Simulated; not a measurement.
System: SnSeS (1T monolayer (Janus)).

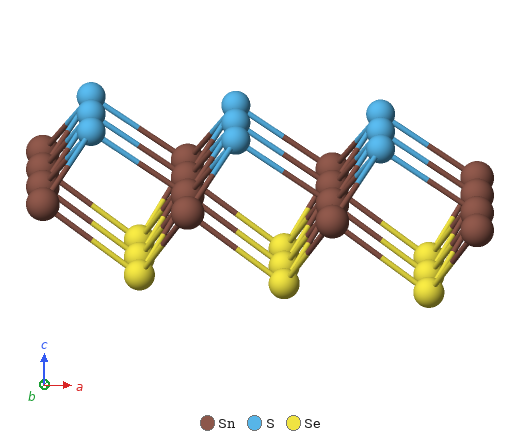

The structure (tin brown, sulfur blue, selenium yellow). 3×3×1 cells are drawn. Some periodic images of atoms are drawn too.

The cell holds 3 atoms: 1 Sn, 1 S and 1 Se. Cell: a = 3.788 Å, b = 3.788 Å, c = 29.300 Å, α = 90.0°, β = 90.0°, γ = 120.0°. Vacuum lies along c.

```xyz
3
Lattice="3.7883 0.0000 0.0000 -1.8942 3.2808 0.0000 0.0000 0.0000 29.3000" Properties=species:S:1:pos:R:3
Sn    0.0000    0.0000   14.7283
S     0.0000    2.1872   16.1847
Se    1.8942    1.0936   13.1153
```

The structure was relaxed with PBE. The runs that relaxed it are not among those shown.

Gaps computed with an electronic-structure code without a self-energy: PBE 0.97 eV, r2SCAN 1.27 eV and HSE06 1.67 eV.

Question: What gap should G0W0 on PBE give (6×6×1 mesh, 706 empty bands, screening to 90 eV, PAW set soft_1 files)?

About 2.07 eV: on its mesh the run moves the gap from 0.97 eV by +1.10 eV. Among the scalar-relativistic levels given, HSE06 is nearest (−0.40 eV). Bands and cutoff are finite, so the gap is not at the basis limit. The miss can reach some tenths of an eV and take either sign; the mesh is an error of its own. The mesh in the plane is coarse for a sheet; gap and any exciton binding can still move on denser ones. The many-body steps are scalar-relativistic: spin-orbit coupling is not in them.

Measured cost of this study's runs, whether or not they are used above (SnSeS, 3 atoms), all on 8 threads of Arm Neoverse V1, shared host:

| run | level | k-mesh | cutoff | empty bands | screening cutoff | frequencies | wall time |
| --- | --- | --- | --- | --- | --- | --- | --- |
| SCF and bands | PBE | 6×6×1 | 420 eV | – | – | – | 3 s |
| G0W0 | PBE | 6×6×1 | 420 eV | 706 | 90 eV | contour deformation | 9.2 min |
| SCF and bands | HSE06 | 6×6×1 | 420 eV | – | – | – | 44 s |
| SCF and bands | r2SCAN | 9×9×1 | 500 eV | – | – | – | 6.2 s |

[Paths, hosts, dates, memory and timing lines, banners, echoed tables and standing remarks are left out of the program output.]

[Logs are printed without paths, hosts, clocks, repeated set-up lines and the standing remarks that a program may print on its own settings, such as how far it seeks lower states.]

[Runs of the session that timed out or met a known fault of the program may be left out.]

[Cells called generated may have been cut or substituted from an entry of the Crystallography Open Database or the Materials Project.]

[Hosts, paths, dates, database ids (printed as entryN), source tags and the programs' standing remarks are cut or masked in the printed files.]
